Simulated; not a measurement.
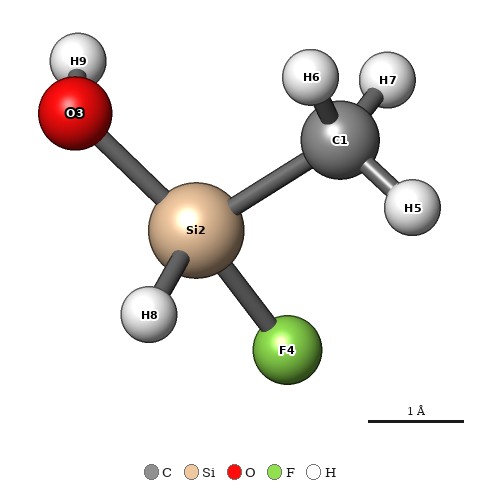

**Figure 1.** The structure (ball-and-stick view, seen at a tilt; atoms are numbered from 1 in the order of the input).

# CH₅FOSi (charge −1): single-point calculation

System: CH₅FOSi, charge −1, multiplicity 2.
Method: HF/def2-SVP, UHF.

The geometry was optimised with PBE0/def2-SVP.

**What the program printed**
```
Functional definition: HF
  name "HF"
  exchange = exact_x
  correlation = 0
830 factors; integrals over basis functions are off by at most 9.1e-4 eV
mean field evaluation 1: about -13706.3969 eV, gradient 1.9e1 eV
mean field evaluation 2: about -13706.3987 eV, gradient 1.9e1 eV
mean field evaluation 4: about -13708.5574 eV, gradient 2.8e0 eV
mean field evaluation 8: about -13708.6331 eV, gradient 1.5e-1 eV
mean field -13708.63361570 eV, -503.7829933313 hartree, gradient 1.6e-5 eV, S^2 0.754996; 0 other end points of the search recorded, 0 dependent functions left out
reference -13708.63361570 eV, -503.7829933313 hartree; 22, 21 occupied and 63, 64 virtual orbitals, 830 factors
Total energy: -13708.63361570 eV, -503.7829933313 hartree
```

This output came from the following input.

**Input**
```yaml
crystal:
  periodic: [false, false, false]
  atoms:
    - {symbol: C, position_ang: [-1.008575, 0.313613, 0.196910]}
    - {symbol: Si, position_ang: [0.655686, -0.395779, -0.483635]}
    - {symbol: O, position_ang: [1.702723, -0.075614, 0.939674]}
    - {symbol: F, position_ang: [-0.070562, -1.141302, -1.876922]}
    - {symbol: H, position_ang: [-1.646624, 0.667780, -0.632295]}
    - {symbol: H, position_ang: [-0.823920, 1.149907, 0.893428]}
    - {symbol: H, position_ang: [-1.589828, -0.449896, 0.745167]}
    - {symbol: H, position_ang: [1.274073, 0.748401, -1.283737]}
    - {symbol: H, position_ang: [1.595626, -0.863210, 1.484308]}
basis:
  gaussian: {orbitals: def2-SVP}
total_charge: -1
magnetization: {spin_polarized: true, initial_magnetization: 1}
hamiltonian: {xc: hf}
```

Launched with:
```bash
dft run in.yaml --threads 1 --pin off --max-ram 3480MiB --events-out events.jsonl --progress --plain --runs-dir runs
```

**Key numbers**

```tsv
quantity	value
outcome	converged
total energy	−503.782993 hartree
basis functions	85
⟨S²⟩	0.755
SCF solution under orbital rotations	stable
hardware	1 thread of Intel Xeon @ 2.50GHz (Skylake/Cascade Lake), 32 GiB of memory available, shared host
wall time	1.6 s
peak memory	0.18 GiB
```
